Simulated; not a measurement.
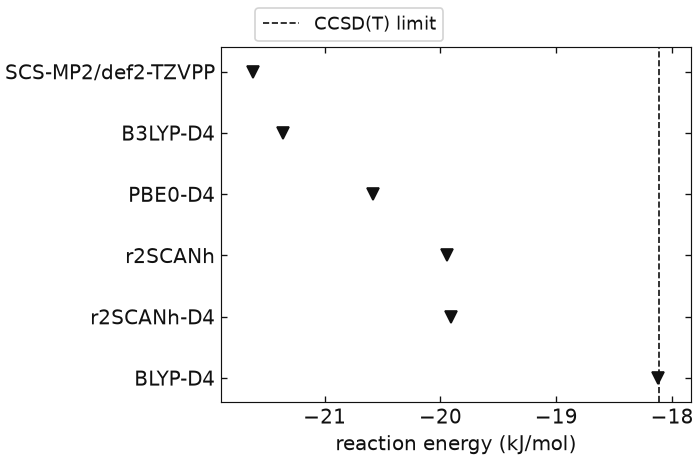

Electronic reaction energy of CH₅InOS₂ (C[O][In]([SH])[SH]) + GaN₂H₄Cl ([NH2][Ga]([NH2])[Cl]) → InH₂S₂Cl ([SH][In]([SH])[Cl]) + CH₇GaN₂O (C[O][Ga]([NH2])[NH2]) (SMILES in brackets) at several levels (functionals in def2-TZVPP unless a basis is named), isolated molecules at PBE0-D4 triple-zeta geometries, minima by their frequencies, no zero-point or thermal terms. The line is frozen-core CCSD(T) at the basis limit (MP2 extrapolated from triple and quadruple zeta, plus CCSD(T) less MP2 in a smaller set). No dispersion term is added to r2SCANh. The distance of SCS-MP2/def2-TZVPP to the limit includes basis error. Core potentials past Kr.

Q: What range do the values span, the line included?

A: From −21.6 kJ/mol (SCS-MP2/def2-TZVPP) to −18.1 kJ/mol (CCSD(T) limit).

Q: Which level comes closest to the line (CCSD(T) limit), and which misses most?

A: Closest BLYP-D4 (−18.1 kJ/mol), against −18.1 kJ/mol; farthest SCS-MP2/def2-TZVPP (−21.6 kJ/mol).

Note: no scalar relativity up to krypton; outer-core shells are correlated without core-valence functions, which makes the correlated values less sure; spin-orbit coupling is left out, and with In it can shift these values; one conformer of each flexible molecule.
